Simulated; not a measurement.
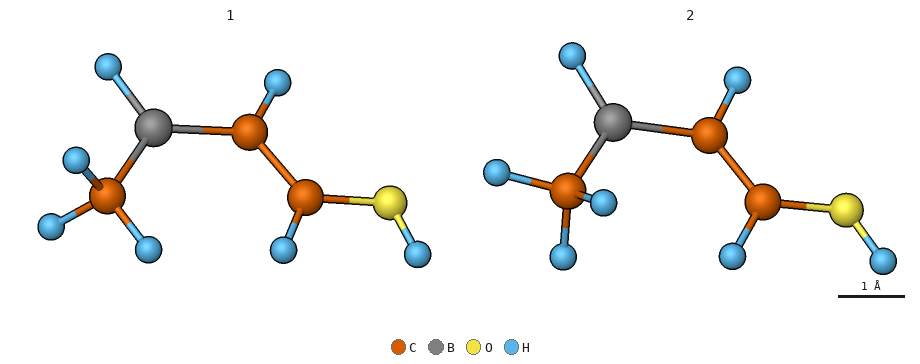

Two geometries of C₃H₇BO (coarse preliminary run), drawn at one scale. One is the start of a relaxation, the other its converged end. A ball-and-stick model, seen at a tilt.

The calculation used RKS PBE-D4/def2-SVP. (force threshold 0.03 eV/Å; at most 200 steps)

### Which of the two is the end point?

Structure 1 is the relaxed one. The start comes from a force field. Over 12 accepted moves (14 points after the start) the energy falls by 47.5 kJ/mol. Largest force component: 3.7 eV/Å at the start, 0.01 eV/Å at the end. The line search rejected the trial steps at points 6, 10 of the run, counted from 0. The forces were under the threshold at step 11 (counted from 0), but the run went on from there. The atom that moves furthest after the best rigid fit is an H atom (0.91 Å). Largest moves by element: H 0.91 Å, O 0.15 Å, B 0.14 Å, C 0.11 Å. Near-neighbour distances that change, for instance: C–C 1.315 → 1.362 Å, C–H 1.065 → 1.109 Å, C–H 1.154 → 1.114 Å, B–C 1.542 → 1.578 Å. Among the angles between lasting bonds that change: C–O–H 123.6° → 109.4°, C–C–H 113.7° → 121.1°, B–C–C 128.5° → 122.2°. Among other motions, groups turn about B–C by about 55°. Cost: 16 s on 4 threads of Arm Neoverse V1, on a shared host.
